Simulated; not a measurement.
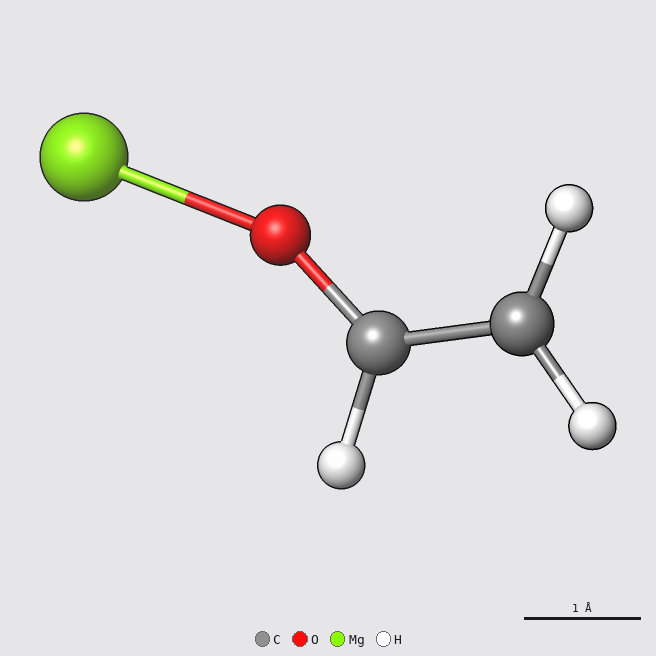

The picture shows a molecular structure as a ball-and-stick model.

State: charge −1, singlet. The geometry was computed by an optimisation with PBE-D4/def2-SVPD. No frequency run is at hand to confirm it as a minimum.

Count the atoms of each element.

Answer. C2H3MgO(-), 7 atoms: 2 carbon, 3 hydrogen, 1 magnesium and 1 oxygen.

Which point group does it belong to?

Answer. Cs.

How many sets of symmetry-equivalent atoms are there?

Answer. 7: 1 C, 1 C, 1 O, 1 Mg, 1 H, 1 H, 1 H.

Count the bonded pairs by element.

Answer. 3 C–H, 1 C–C, 1 C–O, 1 Mg–O. Sticks follow a distance rule.

Cost: the calculation behind this (7 atoms in its input) needed 28 s (wall time) on 2 threads of Arm Neoverse V1. The host was shared, and the program was a development build.
